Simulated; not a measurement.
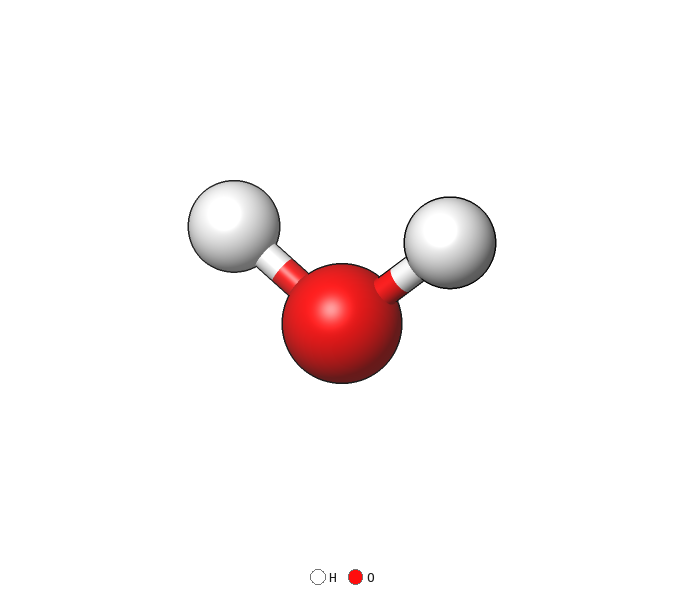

Rendered structure (ball-and-stick style).

Description:

The molecule is H2O. This geometry has C2v symmetry. Coordination: 1 O bent.

More results for the same structure follow; atom numbers are the same in all pictures, views and colours differ. Computed geometry: PBE0-D4/def2-TZVP optimisation.

### Shape

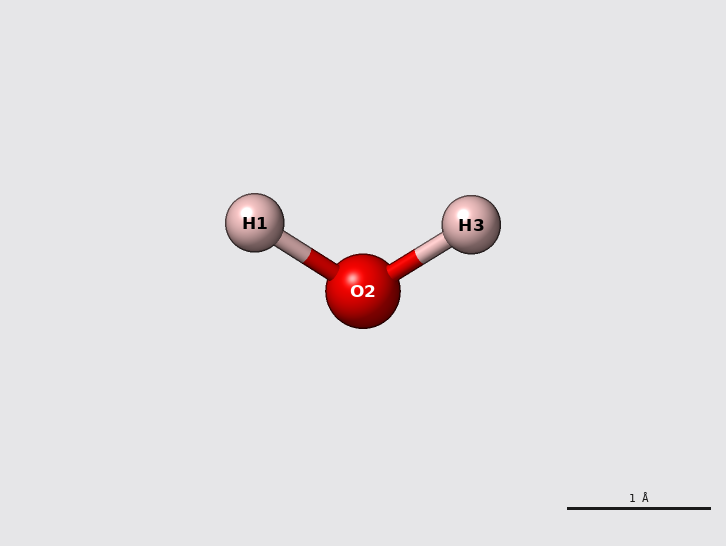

Atoms carry their numbers in the input.

Which atoms are bonded, and how long are the bonds?

```json
{"bond": "H1–O2", "length (Å)": "0.960"}
{"bond": "O2–H3", "length (Å)": "0.960"}
```

### Vibrations

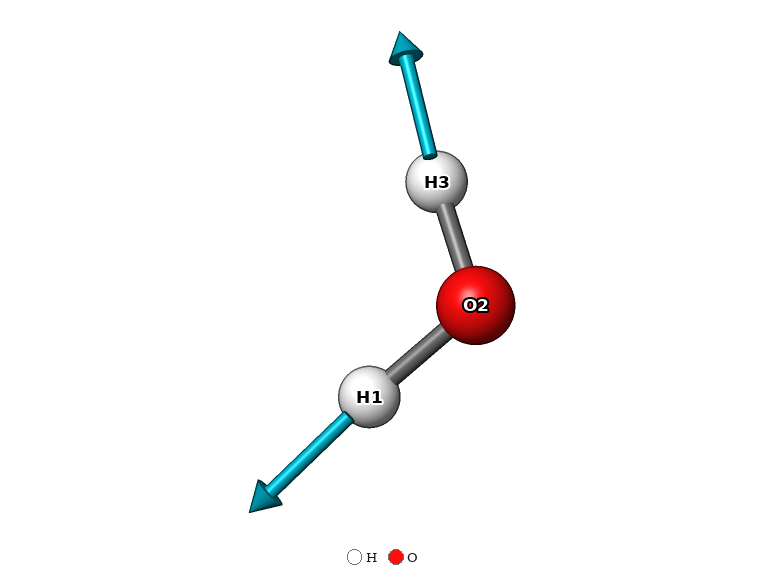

The arrows show one normal mode. Harmonic vibrations computed with RKS PBE0-D4/def2-TZVP at a stationary point of the same level.

**Describe the motion.**

Mostly in-phase stretching of 2 O–H bonds.

**Estimate its harmonic wavenumber.**

3852 cm⁻¹; it is mode 2 of 3 counted from the lowest.

### Charges

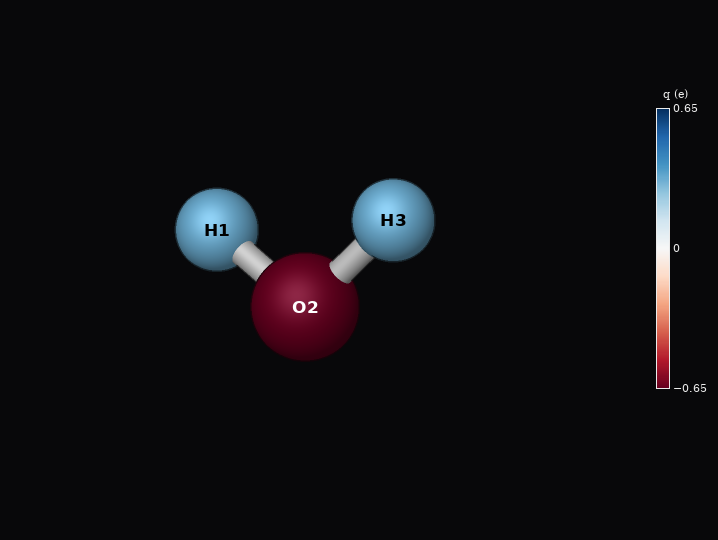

Atoms are coloured by their Mulliken charges. Level of theory: RKS PBE0-D4/def2-TZVP.

Give the Mulliken charges atom by atom.

| atom | value (e) |
| --- | --- |
| H1 | 0.32 |
| O2 | −0.65 |
| H3 | 0.32 |

### Dipole moment

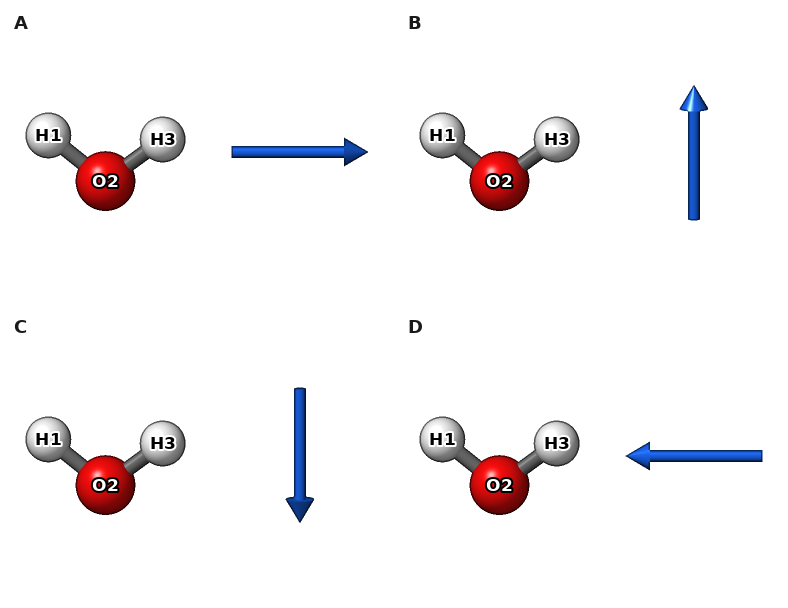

The same molecule four times, each with an arrow. Properties computed with RKS PBE0-D4/def2-TZVP.

**Which arrow points along the dipole moment, from the negative to the positive end?**

B. The dipole moment is 2.07 D; it points from the side of O2 to the side of H1, H3 (the outermost atoms at the two ends).

Mulliken values depend strongly on the basis set and can even reverse the polarity of a bond.

Wall-clock times with 3 atoms in the input: PBE0-D4/def2-TZVP relaxation, 0.3 s; PBE0-D4/def2-TZVP vibrational analysis, 0.3 s. They ran on 4 threads of AMD EPYC 9R45. Launch command: `dft run in.yaml --threads 4 --pin off --events-out ev --progress --plain --max-ram 9574MiB`. This isn't a like-for-like benchmark. The hosts were shared with other jobs. The program was a development build.
